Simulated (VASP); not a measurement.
# ZnS (F-43m) under biaxial strain in the (110) plane

Wanted: the response of ZnS to biaxial strain in the (110) plane, as a table, with a fit that predicts a row left out.

Calculated with VASP 6.6.1; LDA; plane waves and PAW (Zn, S), in the first sound run; inputs show where later runs differ.

**1. Set-up**

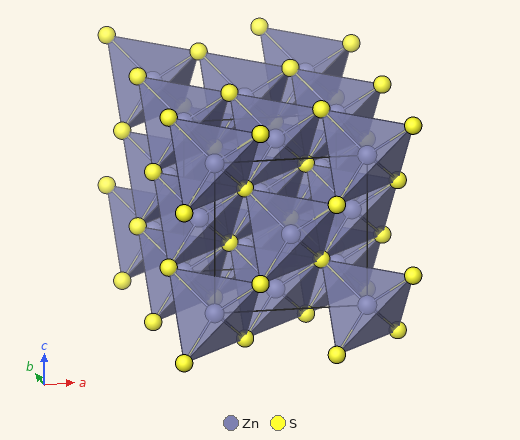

Start, viewed slightly off an axis; zinc blue, sulfur yellow. 1×2×1 cells are drawn. This picture shows the conventional cell, with its axes. Some periodic images of atoms are drawn too.

**2. Relax the crystal, LDA**

The series starts from the cell that this level prefers, so that zero strain is near zero stress.

This step took 2 runs in a row; the last is shown.

Level: LDA; plane waves and PAW (Zn, S).

File INCAR:

```
SYSTEM = ZnS
PREC = Accurate
ENCUT = 450
EDIFF = 1E-07
NELM = 120
ISMEAR = 0
SIGMA = 0.02
LREAL = .FALSE.
ALGO = Normal
GGA = CA
NBANDS = 15
LASPH = .TRUE.
LORBIT = 11
LWAVE = .FALSE.
LCHARG = .FALSE.
KPAR = 12
IBRION = 2
NSW = 40
ISIF = 3
EDIFFG = -0.005
POTIM = 0.4
```

File POSCAR:

```
ZnS
1.0
    0.0000000000      2.6503118734      2.6503118734
    2.6503118734      0.0000000000      2.6503118734
    2.6503118734      2.6503118734      0.0000000000
Zn S
1 1
Direct
    0.0000000000      0.0000000000      0.0000000000
    0.2500000000      0.2500000000      0.2500000000
```

File KPOINTS:

```
Automatic mesh
0
Gamma
10 10 10
0 0 0
```

Potentials, in the order of the species: Zn and S (LDA family, release 64).

The run is started by

```console
mpirun -np 12 vasp_std
```

Output:

```text
[banner, memory and clock lines left out]
running   12 mpi-ranks, on    1 nodes
[...]
|                                                                             |
|           W    W    AA    RRRRR   N    N  II  N    N   GGGG   !!!           |
|           W    W   A  A   R    R  NN   N  II  NN   N  G    G  !!!           |
|           W    W  A    A  R    R  N N  N  II  N N  N  G       !!!           |
|           W WW W  AAAAAA  RRRRR   N  N N  II  N  N N  G  GGG   !            |
|           WW  WW  A    A  R   R   N   NN  II  N   NN  G    G                |
|           W    W  A    A  R    R  N    N  II  N    N   GGGG   !!!           |
|                                                                             |
|     For optimal performance we recommend to set                             |
|       NCORE = 2 up to number-of-cores-per-socket                            |
|     NCORE specifies how many cores store one orbital (NPAR=cpu/NCORE).      |
|     This setting can greatly improve the performance of VASP for DFT.       |
[...]
|     Unfortunately you need to use the default for GW and RPA                |
|     calculations (for HF NCORE is supported but not extensively tested      |
|     yet).                                                                   |
|                                                                             |

 LDA part: xc-table for (Slater(with rela. corr.)+CA(PZ))
 , standard interpolation
 POSCAR, INCAR and KPOINTS ok, starting setup
[...]
entering main loop
       N       E                     dE             d eps       ncg     rms          rms(c)
DAV:   1     0.844924030786E+02    0.84492E+02   -0.83039E+03  1417   0.133E+03
DAV:   2    -0.297509783206E+01   -0.87468E+02   -0.82414E+02  1599   0.256E+02
DAV:   3    -0.858274073898E+01   -0.56076E+01   -0.55833E+01  1753   0.659E+01
DAV:   4    -0.864432556651E+01   -0.61585E-01   -0.61569E-01  1669   0.714E+00
[...]
DAV:  11    -0.820746683201E+01    0.32620E-05   -0.10281E-05  2185   0.683E-02    0.404E-03
DAV:  12    -0.820746695399E+01   -0.12199E-06   -0.12543E-06  1697   0.113E-02    0.155E-03
DAV:  13    -0.820746695555E+01   -0.15564E-08   -0.39808E-08  1062   0.174E-03
   1 F= -.82074670E+01 E0= -.82074670E+01  d E =-.820747E+01
[...]
reached required accuracy - stopping structural energy minimisation
```

The job ended after 2.6 s (12 MPI ranks of Intel Xeon 6975P-C (Granite Rapids), shared host; peak memory 1.8 GiB; 20 s of CPU time).

Lines that name or quote the potential files are left out of all logs, and their timing lines are given in words.

From OUTCAR (step 2):

```text
  Total       -0.0065099     -0.0065099     -0.0065099      0.0000000     -0.0000000      0.0000000
  in kB       -0.2801341     -0.2801341     -0.2801341      0.0000000     -0.0000000      0.0000000
  external PRESSURE =      -0.2801341 kB  Pullay stress =       0.0000000 kB

 POSITION                                       TOTAL-FORCE (eV/Angst)
 -----------------------------------------------------------------------------------
      0.00000      0.00000      0.00000        -0.000000     -0.000000     -0.000000
      1.32516      1.32516      1.32516         0.000000      0.000000      0.000000
 -----------------------------------------------------------------------------------
    total drift:                                0.000001      0.000001      0.000001

  FREE ENERGIE OF THE ION-ELECTRON SYSTEM (eV)
  ---------------------------------------------------
  free  energy   TOTEN  =        -8.2074669555 eV

  energy  without entropy=       -8.2074669555  energy(sigma->0) =       -8.20746696

 reached required accuracy - stopping structural energy minimisation

[... 3 further parts left out ...]
[key lines of the parts left out:]
E-fermi :   2.5842
```

Read from the output:

| Item | Value |
| --- | --- |
| energy(sigma→0) of the program | -8.2075 eV |
| stress, compression positive | -0.03 along [110], -0.03 across it (mean), GPa |
| volume | 37.232 Å³ |
| ionic steps | 1 |

**3. Strain along the normal, LDA**

One member in full: the plane is strained by -0.5 %, and the strain along the normal is moved by secant steps until the normal stress is under 0.012 GPa or five steps are spent; the atoms relax at each step.

This step took 4 runs, each at a new trial strain with the atoms of the one before; the last is shown.

Level: LDA; plane waves and PAW (Zn, S); cell typed or built by script.

Changes to INCAR since step 2:

```diff
@@ -15,7 +15,7 @@
 LCHARG = .FALSE.
-KPAR = 12
-IBRION = 2
-NSW = 40
-ISIF = 3
-EDIFFG = -0.005
-POTIM = 0.4
+KPAR = 3
+IBRION = 1
+NSW = 25
+ISIF = 2
+EDIFFG = -0.004
+POTIM = 0.3
```

File POSCAR:

```
ZnS
1.0
    0.0116711640      2.6487314780      2.6370603140
    2.6487314780      0.0116711640      2.6370603140
    2.6604026420      2.6604026420      0.0000000000
Zn S
1 1
Direct
    0.0008780962      0.0008780962      0.9991219038
    0.2491219038      0.2491219038      0.2508780962
```

KPOINTS is that of step 2.

The run is started by

```console
mpirun -np 3 vasp_std
```

Output:

```text
[banner, memory and clock lines left out]
running    3 mpi-ranks, on    1 nodes
[...]
LDA part: xc-table for (Slater(with rela. corr.)+CA(PZ))
 , standard interpolation
 POSCAR, INCAR and KPOINTS ok, starting setup
[...]
entering main loop
       N       E                     dE             d eps       ncg     rms          rms(c)
DAV:   1     0.832881167597E+02    0.83288E+02   -0.84199E+03  5138   0.133E+03
DAV:   2    -0.325040388449E+01   -0.86539E+02   -0.81748E+02  5774   0.255E+02
DAV:   3    -0.858777014631E+01   -0.53374E+01   -0.53149E+01  6460   0.642E+01
DAV:   4    -0.864504592479E+01   -0.57276E-01   -0.57262E-01  6096   0.692E+00
[...]
DAV:  11    -0.820640470221E+01    0.32557E-05   -0.10816E-05  8073   0.712E-02    0.433E-03
DAV:  12    -0.820640481995E+01   -0.11773E-06   -0.12923E-06  6068   0.124E-02    0.181E-03
DAV:  13    -0.820640482434E+01   -0.43917E-08   -0.50296E-08  4112   0.216E-03
   1 F= -.82064048E+01 E0= -.82064048E+01  d E =-.820640E+01
 BRION: g(F)=  0.226E-06 g(S)=  0.000E+00
 reached required accuracy - stopping structural energy minimisation
```

The job ended after 14 s (3 MPI ranks; peak memory 0.55 GiB; 34 s of CPU time).

OUTCAR, selected parts (step 3):

```text
  Total        0.1043171      0.1043171      0.1495298     -0.1040821      0.0000000      0.0000000
  in kB        4.5169837      4.5169837      6.4747156     -4.5068100      0.0000000      0.0000000
  external PRESSURE =       5.1695610 kB  Pullay stress =       0.0000000 kB

 POSITION                                       TOTAL-FORCE (eV/Angst)
 -----------------------------------------------------------------------------------
      2.66040      2.66040      0.00463        -0.000000     -0.000000     -0.001976
      1.33020      1.33020      1.31390         0.000000      0.000000      0.001976
 -----------------------------------------------------------------------------------
    total drift:                                0.000001      0.000001     -0.000468

  FREE ENERGIE OF THE ION-ELECTRON SYSTEM (eV)
  ---------------------------------------------------
  free  energy   TOTEN  =        -8.2064048243 eV

  energy  without entropy=       -8.2064048243  energy(sigma->0) =       -8.20640482

[... 1 part as in an earlier step ...]

[... 3 further parts left out ...]
[key lines of the parts left out:]
E-fermi :   2.6718
```

Read from the output:

| Quantity | Value |
| --- | --- |
| energy(sigma→0) of the program | -8.2064 eV |
| stress, compression positive | 0.00 along [110], 0.77 across it (mean), GPa |
| ionic steps | 1 |

**4. Band edges, TB-mBJ with spin-orbit coupling**

Short lines in KPOINTS_OPT sample the zone centre along and across the axis, for masses, and the other valleys.

Level: TB-mBJ, spin-orbit coupling; plane waves and PAW (Zn, S); cell typed or built by script.

File INCAR:

```
SYSTEM = ZnS
PREC = Accurate
ENCUT = 450
EDIFF = 1E-06
NELM = 150
ISMEAR = 0
SIGMA = 0.02
LREAL = .FALSE.
ALGO = Normal
METAGGA = MBJ
LASPH = .TRUE.
LNONCOLLINEAR = .TRUE.
MAGMOM = 0 0 0 0 0 0
NBANDS = 28
GGA_COMPAT = .FALSE.
LSORBIT = .TRUE.
LWAVE = .FALSE.
LCHARG = .FALSE.
KPAR = 3
```

POSCAR is that of step 3.

File KPOINTS:

```
Automatic mesh
0
Gamma
8 8 8
0 0 0
```

File KPOINTS_OPT:

```
Line mode
6
Line-mode
Reciprocal
  0.00000000   0.00000000   0.00000000
  0.01497002   0.01497002   0.02994005

  0.00000000   0.00000000   0.00000000
 -0.01483868   0.01483868  -0.00000000

  0.31000000   0.31000000   0.00000000
  0.50000000   0.50000000   0.00000000

  0.00000000   0.31000000   0.31000000
  0.00000000   0.50000000   0.50000000

  0.45000000   0.45000000   0.45000000
  0.50000000   0.50000000   0.50000000

  0.45000000   0.00000000   0.00000000
  0.50000000   0.00000000   0.00000000

  0.42500000   0.42500000   0.00000000
  0.42509288   0.44607794   0.02117081

  0.50000000   0.50000000   0.50000000
  0.48516132   0.51483868   0.50000000
```

The run is started by

```console
mpirun -np 3 vasp_ncl
```

Output:

```text
[banner, memory and clock lines left out]
running    3 mpi-ranks, on    1 nodes
[...]
|                                                                             |
|               ----> ADVICE to this user running VASP <----                  |
|                                                                             |
|     You enforced a specific xc type in the INCAR file but a different       |
|     [... a line on the potential file left out ...]
|     I HOPE YOU KNOW WHAT YOU ARE DOING!                                     |
|                                                                             |

 LDA part: xc-table for (None), standard interpolation
 POSCAR, INCAR and KPOINTS ok, starting setup
[...]
entering main loop
       N       E                     dE             d eps       ncg     rms          rms(c)
DAV:   1     0.974228659883E+02    0.97423E+02   -0.76511E+03  9224   0.141E+03
DAV:   2    -0.149277247253E+02   -0.11235E+03   -0.10605E+03  9280   0.312E+02
DAV:   3    -0.266733331538E+02   -0.11746E+02   -0.11593E+02 10788   0.104E+02
DAV:   4    -0.269579497245E+02   -0.28462E+00   -0.28406E+00 10476   0.159E+01
[...]
DAV:  38    -0.242428575351E+02    0.10748E-05   -0.61955E-10  4724   0.313E-04    0.222E-04
DAV:  39    -0.242428557131E+02    0.18221E-05   -0.15357E-10  4720   0.177E-04    0.270E-04
DAV:  40    -0.242428557254E+02   -0.12332E-07   -0.26071E-11  4720   0.703E-05
   1 F= -.24242856E+02 E0= -.24242856E+02  d E =-.857437E-37  mag=     0.0000    -0.0000     0.0000
 Start KPOINTS_OPT (optional k-point list driver)
k-point batch [1-48\48]
       N       E                     dE             ncg
DAV:   1     0.462102297381E+04   -0.15064E+05     2696
DAV:   2    -0.960962642798E+03   -0.55820E+04     2716
DAV:   3    -0.151638084123E+04   -0.55542E+03     3148
DAV:   4    -0.152677698394E+04   -0.10396E+02     3184
DAV:   5    -0.152686513804E+04   -0.88154E-01     3320
DAV:   6    -0.152686648343E+04   -0.13454E-02     3188
DAV:   7    -0.152686651162E+04   -0.28187E-04     3404
DAV:   8    -0.152686651219E+04   -0.57623E-06     2348
```

It took 5.5 min on 3 MPI ranks; peak memory 1.6 GiB.

OUTCAR, selected parts (step 4):

```text
  LATTYP: Found a body centered orthorhombic cell.
 ALAT       =     3.7293664609
 B/A-ratio  =     1.0088516474
 C/A-ratio  =     1.4142135624

 Subroutine GETGRP returns: Found  4 space group operations
 (whereof  4 operations were pure point group operations)

The static configuration has the point symmetry C_2v.

 Found    164 irreducible k-points:

   k-points           NKPTS =    164   k-points in BZ     NKDIM =    164   number of bands    NBANDS=     28

   dimension x,y,z NGX =    28 NGY =   28 NGZ =   28
   dimension x,y,z NGXF=    56 NGYF=   56 NGZF=   56

   ENCUT  =  450.0 eV  33.07 Ry    5.75 a.u.   6.46  6.46  6.51*2*pi/ulx,y,z

   NELECT =      18.0000    total number of electrons

 E-fermi :   3.2263

 k-point     1 :       0.0000    0.0000    0.0000
  band No.  band energies     occupation
    ...
     14       2.9860      1.00000
     15       3.0331      1.00000
     16       3.0331      1.00000
     17       3.0535      1.00000
     18       3.0535      1.00000
     19       6.9508      0.00000
     20       6.9508      0.00000
     21      10.3950      0.00000
     22      10.3950      0.00000
     23      10.5308      0.00000
    ...

 k-point     2 :       0.1250    0.0000    0.0000
  band No.  band energies     occupation
    ...
     14       2.1239      1.00000
     15       2.8437      1.00000
     16       2.8478      1.00000
     17       2.8918      1.00000
     18       2.9035      1.00000
     19       7.6086      0.00000
     20       7.6090      0.00000
     21      10.4570      0.00000
     22      10.4580      0.00000
     23      10.7010      0.00000
    ...

  Total      -92.4278367    -92.4278367    -92.3533770     -0.1203559      0.0000000      0.0000000
  in kB    -4002.1731942  -4002.1731942  -3998.9490482     -5.2114743      0.0000000      0.0000000
  external PRESSURE =   -4001.0984789 kB  Pullay stress =       0.0000000 kB

 POSITION                                       TOTAL-FORCE (eV/Angst)
 -----------------------------------------------------------------------------------
      2.66040      2.66040      0.00463        -0.000000     -0.000000     -0.077061
      1.33020      1.33020      1.31390         0.000000      0.000000      0.077061
 -----------------------------------------------------------------------------------
    total drift:                                0.000001      0.000001     -0.134673

  FREE ENERGIE OF THE ION-ELECTRON SYSTEM (eV)
  ---------------------------------------------------
  free  energy   TOTEN  =       -24.2428557254 eV

  energy  without entropy=      -24.2428557254  energy(sigma->0) =      -24.24285573

 Spin-Orbit-Coupling matrix elements
 Ion:    1  E_soc:     -0.0076831
 Ion:    2  E_soc:     -0.0020917

[... 1 part as in an earlier step ...]

[... 7 further parts left out ...]
```

**5. Band edges, r2SCAN with spin-orbit coupling**

Short lines in KPOINTS_OPT sample the zone centre along and across the axis, for masses, and the other valleys.

Level: r2SCAN, spin-orbit coupling; plane waves and PAW (Zn, S); cell typed or built by script.

Changes to INCAR since step 4:

```diff
@@ -4,3 +4,3 @@
 EDIFF = 1E-06
-NELM = 150
+NELM = 100
 ISMEAR = 0
@@ -9,3 +9,3 @@
 ALGO = Normal
-METAGGA = MBJ
+METAGGA = R2SCAN
 LASPH = .TRUE.
```

POSCAR is that of step 4.

KPOINTS is that of step 4.

KPOINTS_OPT is that of step 4.

The run is started by

```console
mpirun -np 3 vasp_ncl
```

Output:

```text
[banner, memory and clock lines left out]
running    3 mpi-ranks, on    1 nodes
[...]
[... a notice as in an earlier step ...]

 LDA part: xc-table for (None), standard interpolation
 POSCAR, INCAR and KPOINTS ok, starting setup
[...]
entering main loop
       N       E                     dE             d eps       ncg     rms          rms(c)
DAV:   1    -0.477873328959E+02   -0.47787E+02   -0.80158E+03  9216   0.147E+03
DAV:   2    -0.163873123768E+03   -0.11609E+03   -0.10981E+03  9316   0.330E+02
DAV:   3    -0.176038508093E+03   -0.12165E+02   -0.12023E+02 10760   0.107E+02
DAV:   4    -0.176322095956E+03   -0.28359E+00   -0.28304E+00 10532   0.165E+01
[...]
DAV:  12    -0.173295646189E+03   -0.57870E-04   -0.89239E-05 10632   0.230E-01    0.536E-02
DAV:  13    -0.173295653720E+03   -0.75311E-05   -0.34394E-05 11668   0.121E-01    0.959E-03
DAV:  14    -0.173295653643E+03    0.76981E-07   -0.16575E-06  9356   0.130E-02
   1 F= -.17329565E+03 E0= -.17329565E+03  d E =-.222110E-35  mag=     0.0000    -0.0000    -0.0000
 Start KPOINTS_OPT (optional k-point list driver)
k-point batch [1-48\48]
       N       E                     dE             ncg
DAV:   1     0.388504796669E+04   -0.15800E+05     2696
DAV:   2    -0.178369851560E+04   -0.56687E+04     2700
DAV:   3    -0.237552173974E+04   -0.59182E+03     3120
DAV:   4    -0.238844126579E+04   -0.12920E+02     3208
DAV:   5    -0.238860310214E+04   -0.16184E+00     3268
DAV:   6    -0.238860644906E+04   -0.33469E-02     3276
DAV:   7    -0.238860653840E+04   -0.89335E-04     3344
DAV:   8    -0.238860654084E+04   -0.24426E-05     2572
DAV:   9    -0.238860654106E+04   -0.21578E-06     2140
```

Run time: 7.5 min. Hardware: 3 MPI ranks; peak memory 1.5 GiB; 18 min of CPU time.

OUTCAR, selected parts (step 5):

```text
  Total        1.0502329      1.0502329      1.0951528     -0.1038501      0.0000000      0.0000000
  in kB       45.4756265     45.4756265     47.4206818     -4.4967611      0.0000000      0.0000000
  external PRESSURE =      46.1239783 kB  Pullay stress =       0.0000000 kB

 POSITION                                       TOTAL-FORCE (eV/Angst)
 -----------------------------------------------------------------------------------
      2.66040      2.66040      0.00463        -0.000000     -0.000000      0.004759
      1.33020      1.33020      1.31390         0.000000      0.000000     -0.004759
 -----------------------------------------------------------------------------------
    total drift:                                0.000001      0.000001      0.003309

  FREE ENERGIE OF THE ION-ELECTRON SYSTEM (eV)
  ---------------------------------------------------
  free  energy   TOTEN  =      -173.2956536428 eV

  energy  without entropy=     -173.2956536428  energy(sigma->0) =     -173.29565364

[... 2 parts as in an earlier step ...]

[... 1 further part left out ...]
[key lines of the parts left out:]
E-fermi :   2.7465
```

This run gave:

* energy(sigma→0) of the program: -173.2957 eV
* stress, compression positive: 4.10 along [110], 4.87 across it (mean), GPa

The run ends at a pressure of 4.61 GPa, with forces up to 0.0048 eV/Å.

[end of part 1 of 2]

[Lines on the potential files, build, host, timing and source positions are cut from VASP's logs without a mark.]

[Logs are printed without paths, hosts, clocks, repeated set-up lines and the standing remarks that a program may print on its own settings, such as how far it seeks lower states.]

[Hosts, paths, dates, database ids (printed as entryN), source tags and the programs' standing remarks are cut or masked in the printed files.]

[In band tables of VASP the shares of atoms and orbitals are scaled to a sum of 1 inside the atoms' spheres.]
